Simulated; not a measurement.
## 1T-PbSeTe monolayer in a perpendicular field

What dipole does a perpendicular field induce in the 1T-PbSeTe monolayer? A positive field points along +c.

Main program and level: unnamed code; plane-wave DFT, PBE-D4, built-in PAW, in the first sound run; inputs show where later runs differ.

### Step 1. The starting structure

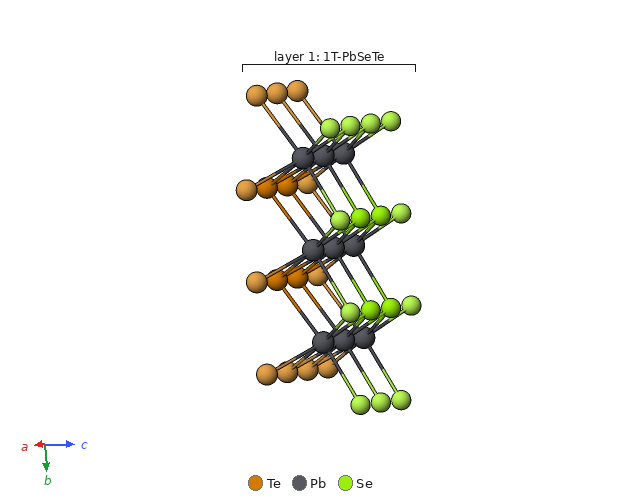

The starting structure, seen from the side, with the c axis across the page (tellurium orange, lead dark grey, selenium green). 2×2×1 cells are drawn. Some periodic images of atoms are drawn too.

The cell holds 3 atoms: 1 Te, 1 Pb and 1 Se. Cell: a = 3.750 Å, b = 3.750 Å, c = 20.953 Å, α = 90.0°, β = 90.0°, γ = 120.0°. Vacuum lies along c.

### Step 2. Relaxation

The starting cell is a guess, so the in-plane lattice and the atoms are relaxed first, with the slab cut off from its images along the normal. The program lengthens the vector along the normal by itself, so c and the volume that it reports differ from the typed ones.

File input.yaml:

```yaml
crystal:
  lattice:
    - [3.749942, 0.0, 0.0]
    - [-1.874971, 3.2475450347, 0.0]
    - [0.0, 0.0, 20.9533331033]
  atoms:
    - { symbol: Te, position: [0.6666666667, 0.3333333333, 0.4295259354] }
    - { symbol: Pb, position: [0.0, 0.0, 0.5076325698] }
    - { symbol: Se, position: [0.3333333333, 0.6666666667, 0.5704740646] }
  periodic: [true, true, false]
kpoints:
  mp_grid: { grid: [12, 12, 1] }
hamiltonian:
  xc: pbe
  dispersion: d4
scf:
  occupations: { method: fermi_dirac, width: 0.05 }
  convergence: { dr2_threshold: 1.0e-09 }
relax:
  f_tol: 0.004
  max_steps: 90
  cell: {}
output:
  write_potential: true
  write_density: true
  volumetric_format: npy
```

Run with:

```bash
$ dft run input.yaml --threads 4 --pin off --max-ram 6144MiB --backend cpu --events-out ev --progress --plain --runs-dir out
```

Numbers of over 12 decimals in the logs are rounded to 6 here.

The program printed:

```text
Warning: crystal.periodic: the lattice vector that does not repeat stood 0.000° off the slab's normal, 20.953 Å along it as the deck builds it. The run solves the slab on a vector along the normal, 29.707 Å long, with every atom where it was (on the deck's vector they left 18.00 Å outside them, and the widest stretch free of ions among them is 1.64 Å). A fractional position that the run reports is one of the run's ce [...]
Warning: relax.cell: scf.convergence.dr2_threshold = 1e-9 eV is looser than the 1.78796159981e-10 eV advised for a relaxation that steers and ends on the stress (1e-10 eV for each atom of the cell: 3, times the square of relax.cell.stress_2d_tol = 0.05 N/m over 13.0 Å (the atoms' height at the walk's start and 5 Å past either face), 3.860e-2 GPa, over a crystal's default 0.05). What an SCF threshold leaves in a stress goes as its square root, and in the free energy as the threshold itself, and one threshold admits the most on a small cell: [figures from the program's tests cut] Set scf.convergence.dr2_threshold to 1.78796159981e-10 eV or tighter. [rest of the remark cut]
crystal.periodic: the lattice vector that does not repeat stood 0.000° off the slab's normal, 20.953 Å along it as the deck builds it. The run solves the slab on a vector along the normal, 29.707 Å long, with every atom where it was (on the deck's vector they left 18.00 Å outside them, and the widest stretch free of ions among them is 1.64 Å). A fractional position that the run reports is one of the run's cell, which [...]
Engine: dft, aarch64-unknown-linux-gnu
Pseudopotentials: kind: paw
Pseudopotential: Te, paw, valence charge 16, recommended cutoff 420 eV (normal), Te.paw
Pseudopotential: Pb, paw, valence charge 14, recommended cutoff 420 eV (normal), Pb.paw
Pseudopotential: Se, paw, valence charge 16, recommended cutoff 420 eV (normal), Se.paw
Functional definition: PBE
  parameter kappa = 0.804
  parameter beta = 0.066725
  exchange = pbe_x(kappa = kappa, mu = beta*pi^2/3)
  correlation = pbe_c(beta = beta)
Crystal: 3 atoms, lattice volume = 361.771 Å³
Basis set: ecut = 420 eV, 7143 PW (Γ), exchange–correlation on 54×54×400 points (8 copies of the dense FFT grid, shifted against one another)
Bands: 28, of which v1, the nominal top of the filled ones, is band 23 counted from 1 (22 counted from 0)
Symmetry: 6 space group operations
Space group: P3m1 (ITA 156), of the structure as read, at distance tolerance 7.1e-5 Å
k-points: 19 of 144 (time reversal used)
Non-local potential: Te, projectors of the file, l = 0: 2, l = 1: 2, l = 2: 2, l = 3: 2
Non-local potential: Pb, projectors of the file, l = 0: 2, l = 1: 2, l = 2: 2, l = 3: 2
Non-local potential: Se, projectors of the file, l = 0: 2, l = 1: 2, l = 2: 3, l = 3: 1
PAW form: soft (Blöchl's): semilocal exchange-correlation on the pseudo side does not see the compensation charge
PAW one-centre angular grid: Te, 590 points (default); XC on 64 Gauss nodes
PAW one-centre angular grid: Pb, 590 points (default); XC on 64 Gauss nodes
PAW one-centre angular grid: Se, 590 points (default); XC on 64 Gauss nodes
Initial density: superposition of atomic densities (neutral atoms: chi_scale 0, normalization atom), corrected by the library's trained network
Initial wavefunctions: pseudopotential atomic-orbital guess
Functional: x = pbe(κ = 0.804, μ = 0.219515), c = pbe(β = 0.066725)
SCF iter   1: F=—  HF=-24353.949801 eV  |F-HF|=—  |Δ(HF+E_count)|=         —  Δρ=1.17e-3  dr2=8.83e-3  ethr=1.77e-3  ⟨swp⟩=17.5  Hψ=4573  notcnv=0
preconditioner: auto → LDOS  [metal: Δε(μ)=0.109 eV  Ē_g=14.625 eV  σ=0.050 eV  W_gap=0.43  n_scr=18 (ndim 8)  ℏωp=10.0 eV  f_vac=0.768  D(μ)=1.01/eV (n_scr^D=6)  β→1.0]
SCF iter   2: F=—  HF=-24353.954879 eV  |F-HF|=—  |Δ(HF+E_count)|=   5.08e-3  Δρ=6.26e-4  dr2=4.58e-3  ethr=1.92e-5  ⟨swp⟩=4.3  Hψ=1758  notcnv=0  defer=4
SCF iter   3: F=—  HF=-24353.954064 eV  |F-HF|=—  |Δ(HF+E_count)|=   8.15e-4  Δρ=2.76e-4  dr2=7.46e-4  ethr=9.95e-6  ⟨swp⟩=3.0  Hψ=1044  notcnv=0  defer=4
SCF iter   4: F=—  HF=-24353.953938 eV  |F-HF|=—  |Δ(HF+E_count)|=   1.26e-4  Δρ=4.75e-5  dr2=1.89e-5  ethr=1.62e-6  ⟨swp⟩=2.8  Hψ=1024  notcnv=0  defer=4
SCF iter   5: F=—  HF=-24353.953970 eV  |F-HF|=—  |Δ(HF+E_count)|=   3.22e-5  Δρ=1.51e-5  dr2=1.45e-6  ethr=4.10e-8  ⟨swp⟩=3.2  Hψ=1146  notcnv=0  defer=4
SCF iter   6: F=—  HF=-24353.953942 eV  |F-HF|=—  |Δ(HF+E_count)|=   2.79e-5  Δρ=4.41e-6  dr2=5.23e-8  ethr=3.15e-9  ⟨swp⟩=3.2  Hψ=1211  notcnv=0  defer=4
SCF iter   7: F=—  HF=-24353.953943 eV  |F-HF|=—  |Δ(HF+E_count)|=   1.65e-7  Δρ=1.92e-6  dr2=3.53e-8  ethr=1.14e-10  ⟨swp⟩=3.8  Hψ=1312  notcnv=0  defer=4
SCF iter   8: F=—  HF=-24353.953943 eV  |F-HF|=—  |Δ(HF+E_count)|=  9.71e-10  Δρ=5.31e-7  dr2=2.01e-9  ethr=7.67e-11  ⟨swp⟩=3.5  Hψ=1121  notcnv=0  defer=4
SCF iter   9: F=-24353.953943 eV  HF=-24353.953943 eV  |F-HF|=2.32e-9  |Δ(HF+E_count)|=   4.62e-9  Δρ=1.37e-7  dr2=1.92e-10  ethr=2.17e-12  ⟨swp⟩=12.3  Hψ=4039  notcnv=0
SCF 1 converged in 9 iterations: F = -24353.953943 eV  dr2 = 1.92e-10
  greatest PAW one-centre occupation: 1.000 electrons in one spin orbital (limit 2), on the Se atom at site 2 (counted from 0), in its partial waves of l = 2
relax step   1: F+E_penalty+E_count = -24353.95394255 eV  Δ(F+E_penalty+E_count) = +0.000e0 eV  max|allowed force component| = 5.143e0 eV/Å  Δτ_max = 0.0000 Å  P = +17.938 N/m  Ω = 361.771 Å³  fix = [c, alpha, beta]  reactions: c +0.000 N/m  (9 SCF iters, accepted)
Crystal: 3 atoms, lattice volume = 368.949 Å³
Basis set: ecut = 420 eV, 7239 PW (Γ), exchange–correlation on 54×54×400 points (8 copies of the dense FFT grid, shifted against one another)
Initial density: handed on by an earlier stage of this run
Initial wavefunctions: those handed on with the density
iter 1 solved again at ethr=1.84e-4 eV; its pass at ethr=3.10e-3 eV (dr2=8.45e-2 eV) is discarded
SCF iter   1: F=—  HF=-24355.530079 eV  |F-HF|=—  |Δ(HF+E_count)|=         —  Δρ=4.00e-3  dr2=8.44e-2  ethr=1.84e-4  ⟨swp⟩=2.7  Hψ=4084  notcnv=0
preconditioner: auto → LDOS  [metal: Δε(μ)=0.083 eV  Ē_g=14.051 eV  σ=0.050 eV  W_gap=0.39  n_scr=36 (ndim 8)  ℏωp=9.9 eV  f_vac=0.755  D(μ)=1.77/eV (n_scr^D=8)  β→1.0]
SCF iter   2: F=—  HF=-24355.519020 eV  |F-HF|=—  |Δ(HF+E_count)|=   1.11e-2  Δρ=1.43e-3  dr2=6.77e-3  ethr=1.84e-4  ⟨swp⟩=4.6  Hψ=1374  notcnv=0
SCF iter   3: F=—  HF=-24355.518129 eV  |F-HF|=—  |Δ(HF+E_count)|=   8.90e-4  Δρ=6.03e-4  dr2=2.58e-3  ethr=1.47e-5  ⟨swp⟩=3.0  Hψ=1309  notcnv=0
[...]
relax step   3: F+E_penalty+E_count = -24356.08162415 eV  Δ(F+E_penalty+E_count) = -5.643e-1 eV  max|allowed force component| = 8.138e-1 eV/Å  Δτ_max = 0.1205 Å  P = +3.197 N/m  Ω = 387.286 Å³  energy of the carried Pulay correction = -8.376e-4 eV  fix = [c, alpha, beta]  reactions: c +0.000 N/m  (9 SCF iters, accepted)
[... from here on, the SCF cycles and remarks between the steps are left out ...]
relax step   4: F+E_penalty+E_count = -24356.19042717 eV  Δ(F+E_penalty+E_count) = -1.088e-1 eV  max|allowed force component| = 2.940e-1 eV/Å  Δτ_max = 0.0561 Å  P = +0.841 N/m  Ω = 401.409 Å³  energy of the carried Pulay correction = -1.277e-3 eV  fix = [c, alpha, beta]  reactions: c +0.000 N/m  (8 SCF iters, accepted)
relax step   5: F+E_penalty+E_count = -24356.20837925 eV  Δ(F+E_penalty+E_count) = -1.795e-2 eV  max|allowed force component| = 1.424e-1 eV/Å  Δτ_max = 0.0694 Å  P = -0.177 N/m  Ω = 403.880 Å³  energy of the carried Pulay correction = -1.352e-3 eV  fix = [c, alpha, beta]  reactions: c -0.000 N/m  (10 SCF iters, accepted)
relax step   6: F+E_penalty+E_count = -24356.21311806 eV  Δ(F+E_penalty+E_count) = -4.739e-3 eV  max|allowed force component| = 1.178e-1 eV/Å  Δτ_max = 0.0450 Å  P = -0.316 N/m  Ω = 401.511 Å³  energy of the carried Pulay correction = -1.280e-3 eV  fix = [c, alpha, beta]  reactions: c -0.000 N/m  (10 SCF iters, accepted)
relax step   7: F+E_penalty+E_count = -24356.21967218 eV  Δ(F+E_penalty+E_count) = -6.554e-3 eV  max|allowed force component| = 2.120e-1 eV/Å  Δτ_max = 0.0838 Å  P = -0.303 N/m  Ω = 393.350 Å³  energy of the carried Pulay correction = -1.028e-3 eV  fix = [c, alpha, beta]  reactions: c -0.000 N/m  (9 SCF iters, accepted)
relax step   8: F+E_penalty+E_count = -24356.22420127 eV  Δ(F+E_penalty+E_count) = -4.529e-3 eV  max|allowed force component| = 6.757e-2 eV/Å  Δτ_max = 0.0176 Å  P = -0.164 N/m  Ω = 389.451 Å³  energy of the carried Pulay correction = -9.060e-4 eV  fix = [c, alpha, beta]  reactions: c -0.000 N/m  (8 SCF iters, accepted)
relax step   9: F+E_penalty+E_count = -24356.22478910 eV  Δ(F+E_penalty+E_count) = -5.878e-4 eV  max|allowed force component| = 2.604e-2 eV/Å  Δτ_max = 0.0156 Å  P = +0.035 N/m  Ω = 387.815 Å³  energy of the carried Pulay correction = -8.543e-4 eV  fix = [c, alpha, beta]  reactions: c +0.000 N/m  (8 SCF iters, accepted)
relax step  10: F+E_penalty+E_count = -24356.22500374 eV  Δ(F+E_penalty+E_count) = -2.146e-4 eV  max|allowed force component| = 1.706e-3 eV/Å  Δτ_max = 0.0106 Å  P = -0.004 N/m  Ω = 387.450 Å³  energy of the carried Pulay correction = -8.428e-4 eV  fix = [c, alpha, beta]  reactions: c -0.000 N/m  (7 SCF iters, accepted)
Initial wavefunctions: pseudopotential atomic-orbital guess (no wavefunctions were taken with the density)
iter 1 solved again at ethr=2.08e-6 eV; its pass at ethr=3.10e-3 eV (dr2=9.56e-4 eV) is discarded
SCF iter   1: F=—  HF=-24356.214434 eV  |F-HF|=—  |Δ(HF+E_count)|=         —  Δρ=2.69e-4  dr2=8.37e-6  ethr=2.08e-6  ⟨swp⟩=4.9  Hψ=5374  notcnv=0
preconditioner: auto → LDOS  [metal: Δε(μ)=0.066 eV  Ē_g=13.059 eV  σ=0.050 eV  W_gap=0.32  n_scr=36 (ndim 8)  ℏωp=9.6 eV  f_vac=0.734  D(μ)=3.13/eV (n_scr^D=10)  β→1.0]
SCF iter   2: F=—  HF=-24356.225717 eV  |F-HF|=—  |Δ(HF+E_count)|=   1.13e-2  Δρ=1.21e-5  dr2=1.65e-6  ethr=1.82e-8  ⟨swp⟩=4.2  Hψ=1352  notcnv=0
SCF iter   3: F=—  HF=-24356.225673 eV  |F-HF|=—  |Δ(HF+E_count)|=   4.41e-5  Δρ=6.59e-6  dr2=1.85e-7  ethr=3.58e-9  ⟨swp⟩=3.0  Hψ=1060  notcnv=0
SCF iter   4: F=—  HF=-24356.225691 eV  |F-HF|=—  |Δ(HF+E_count)|=   1.86e-5  Δρ=2.60e-6  dr2=8.54e-8  ethr=4.03e-10  ⟨swp⟩=2.9  Hψ=1183  notcnv=0
SCF iter   5: F=—  HF=-24356.225691 eV  |F-HF|=—  |Δ(HF+E_count)|=   9.59e-9  Δρ=6.76e-7  dr2=7.92e-9  ethr=1.86e-10  ⟨swp⟩=2.2  Hψ=983  notcnv=0
SCF iter   6: F=—  HF=-24356.225691 eV  |F-HF|=—  |Δ(HF+E_count)|=   2.89e-7  Δρ=4.59e-7  dr2=3.51e-9  ethr=1.72e-11  ⟨swp⟩=3.5  Hψ=1127  notcnv=0
SCF iter   7: F=-24356.225691 eV  HF=-24356.225691 eV  |F-HF|=9.62e-9  |Δ(HF+E_count)|=   8.44e-8  Δρ=1.07e-7  dr2=2.00e-10  ethr=2.17e-12  ⟨swp⟩=13.2  Hψ=4121  notcnv=0
SCF 11 converged in 7 iterations: F = -24356.225691 eV  dr2 = 2.00e-10
relax step  11: F+E_penalty+E_count = -24356.22569148 eV  Δ(F+E_penalty+E_count) = -6.877e-4 eV  max|allowed force component| = 1.595e-3 eV/Å  Δτ_max = 0.0000 Å  P = -0.009 N/m  Ω = 387.450 Å³  fix = [c, alpha, beta]  reactions: c -0.000 N/m  stress off target by 9.03e-3 N/m on what of the cell is left free  SCF on the basis re-selected at this cell (its energy is not comparable with the rows above)  (7 SCF iters)
basis re-selected at this cell: Δ(F+E_penalty+E_count) = -6.877e-4 eV, ΔP = -0.005 N/m vs the last step (what re-selecting the basis moved, of the pressure what is left beyond the Pulay correction that the steps carried, after the strain that the cell walked since its last selection, with what the two solves' SCF thresholds leave and, on support functions, any second-order correction that the steps lacked; it is no m [...]
WARN: The input density's exchange-correlation potential varies sharply where the density is thin. Do not read a vacuum level from v_tot or v_xc, or from such a field of the output density. On a cell that repeats whose density bears no net charge and no dipole along the vacuum's axis use v_es (v_loc + v_h of the components); under efield.dipole_correction with no amplitude use v_es + v_field, which holds any external [...]
SCF converged after 7 iterations
Free energy (F): -24356.225691 eV
Harris-Foulkes:  -24356.225691 eV  (|F-HF|=9.62e-9)
Internal energy: -24356.199904 eV  (E = F + TS)
E sigma→0 (E₀):  -24356.212798 eV
Entropy (-TS):   -0.025787 eV (-8.596 meV/atom)
Fermi energy:    -5.384209 eV
--- Per-component energies (eV) ---
  E_band       = -1327.739348
  E_kinetic    = 586.764437
  E_local      = -84455.410996  (includes V_loc(G=0)·N_el)
  E_nonlocal   = -555.198558
  E_hartree    = 41963.482662
  E_xc         = -447.318222
  E_vxc        = -332.194700  (∫ρ·V_xc dr)
  E_paw        = -16981.025917  (= ΣΔE_a)
  E_vpaw       = -498.663365  (= ΣTr[D̂ρ^β])
  E_aug_tail   = -0.000736  (compensation charges beyond the density's cutoff)
  E_ewald      = 35533.454615
  E_disp       = -0.947188  (pairwise vdW)
  E_smearing   = -0.025787  (= −TS)
  E_closure    = 0.000000  (closes the sum)
  Σ components = -24356.225691   (vs F -24356.225691, Δ=0.00e0)
--- Forces (eV/Å), atoms counted from 1 ---
  atom   1  Te     0.00000000     0.00000000    -0.00092459
  atom   2  Pb     0.00000000     0.00000000    -0.00066912
  atom   3  Se     0.00000000    -0.00000000     0.00159521
  max |Σ_I F_I| component: 1.50e-6 eV/Å
--- 2D stress c σ (N/m, compression-positive) ---
       -0.009030      -0.000000      -0.000000
       -0.000000      -0.009030       0.000000
       -0.000000       0.000000      -0.000000
  P = ½ c Tr σ = -0.0090 N/m
--- Band table (eV; the first three rows and the last of 19) ---
  k-point 0: bands = [... 19 lower, -5.8227, -5.8227, -5.0926, -4.4403, -4.4403, -2.0117, -0.7836, -0.7836, ... 1 higher]
  k-point 1: bands = [... 19 lower, -6.3849, -5.9229, -5.1450, -4.6051, -4.5353, -1.6902, -1.2158, -0.7026, ... 1 higher]
  k-point 2: bands = [... 19 lower, -7.1367, -6.1797, -6.0703, -4.7648, -4.5683, -1.9861, -0.9236, -0.5692, ... 1 higher]
  k-point 18: bands = [... 19 lower, -8.5494, -8.5028, -7.0215, -6.4419, -5.7431, -2.0468, -1.9520, -0.4413, ... 1 higher]
  the weakly bound empty levels are not read free of the cell's end (no_gap_told)
--- Relaxed structure (10 steps of the walk, 10 accepted, 1 SCFs on fresh bases) ---
  F+E_penalty+E_count = -24356.22569148 eV   max|allowed force component| = 1.595e-3 eV/Å   (the final SCF, on the basis selected at the relaxed cell)
  cell:  # Å, volume = 387.4503 Å³
    - [3.880751, 0, 0]
    - [-1.940375, 3.360829, 0]
    - [0, 0, 29.706666]
  atoms:
    - { symbol: Te, position: [0.666667, 0.333333, 0.283606] }
    - { symbol: Pb, position: [0, 0, 0.361651] }
    - { symbol: Se, position: [0.333333, 0.666667, 0.418139] }
```

The job ended after 50 s (4 threads of Arm Neoverse V2, shared host; peak memory 0.73 GiB; 3.2 min of CPU time).

The steps of the relaxation:

| step | energy less that of the first step (eV) | largest force component (eV/Å) | volume (Å³) |
| --- | --- | --- | --- |
| 1 | 0.0000 | 5.1434 | 361.77 |
| 2 | -1.5634 | 2.3247 | 368.95 |
| 3 | -2.1277 | 0.8138 | 387.29 |
| 4 | -2.2365 | 0.2940 | 401.41 |
| 5 | -2.2544 | 0.1424 | 403.88 |
| 6 | -2.2592 | 0.1178 | 401.51 |
| 7 | -2.2657 | 0.2120 | 393.35 |
| 8 | -2.2703 | 0.0676 | 389.45 |
| 9 | -2.2708 | 0.0260 | 387.81 |
| 10 | -2.2711 | 0.0017 | 387.45 |
| 11* | -2.2717 | 0.0016 | 387.45 |

Relaxation steps marked * repeat the geometry before them on a plane-wave basis chosen anew for their cell, so energy and pressure can jump there.

Forces are held to the 6 operations that the run works with; a distortion that breaks them can't arise in this run.

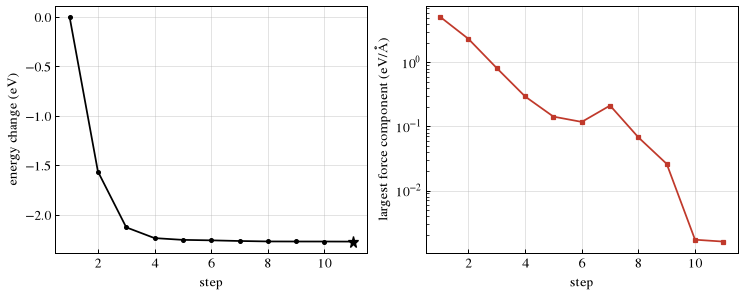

Energy and largest force along the relaxation. Stars mark steps on a basis chosen anew.

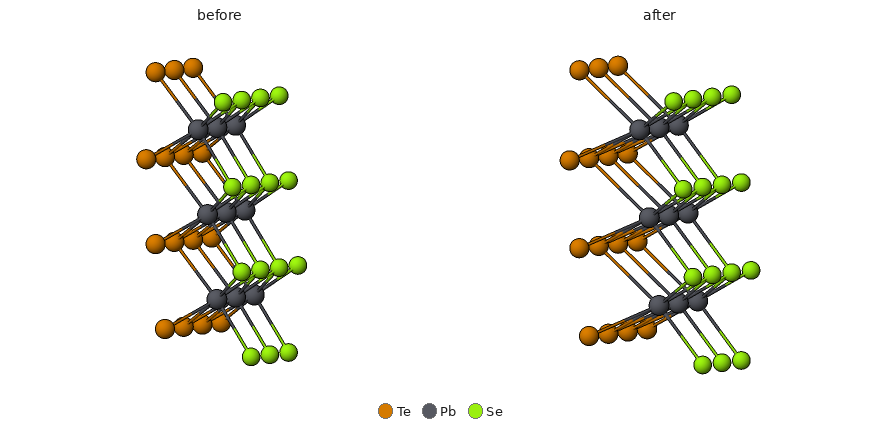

Before and after, at one scale.

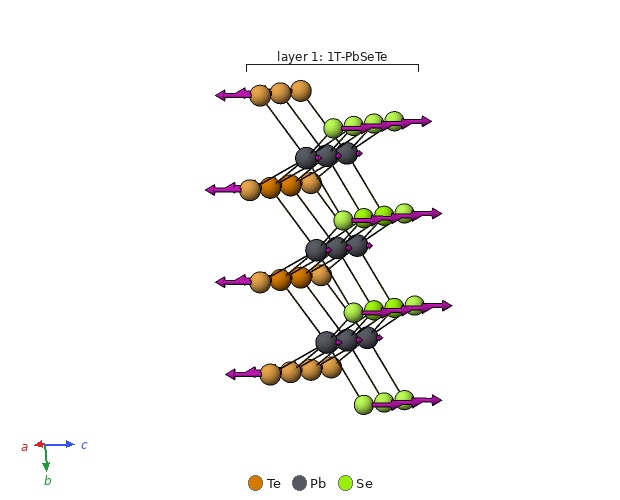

Displacements in the relaxation, exaggerated, measured against the changing cell; the longest in the cell stands for 0.58 Å. 2×2×1 cells are drawn. Some periodic images of atoms are drawn too.

| cell as run | before | after | change |
| --- | --- | --- | --- |
| a (Å) | 3.750 | 3.881 | +3.5 % |
| b (Å) | 3.750 | 3.881 | +3.5 % |

The atoms that moved most (Å, along periodic axes as changes of fractional coordinates times the final cell, across vacuum about the mean position):

| atom | dx | dy | dz | length |
| --- | --- | --- | --- | --- |
| Te1 | 0.000 | 0.000 | -0.575 | 0.575 |
| Se3 | 0.000 | 0.000 | 0.468 | 0.468 |
| Pb2 | 0.000 | 0.000 | 0.107 | 0.107 |

Final coordinates:

```xyz
3
Lattice="3.8808 0.0000 0.0000 -1.9404 3.3608 0.0000 0.0000 0.0000 29.7067" Properties=species:S:1:pos:R:3
Te    1.9404    1.1203    8.4250
Pb    0.0000    0.0000   10.7434
Se    0.0000    2.2406   12.4215
```

This step gave:

| Item | Value |
| --- | --- |
| energy at zero smearing | -24356.2128 eV |

The lattice constant a goes from 3.750 to 3.881 Å.

(Continued in part 2 of 4.)

[Logs are printed without paths, hosts, clocks, repeated set-up lines and the standing remarks that a program may print on its own settings, such as how far it seeks lower states.]

[Hosts, paths, dates, database ids (printed as entryN), source tags and the programs' standing remarks are cut or masked in the printed files.]

[Maps of the electrostatic potential energy from the program leave out the sawtooth potential of an applied field or a dipole correction, so their vacuum need not be flat; planar profiles and work functions include it.]
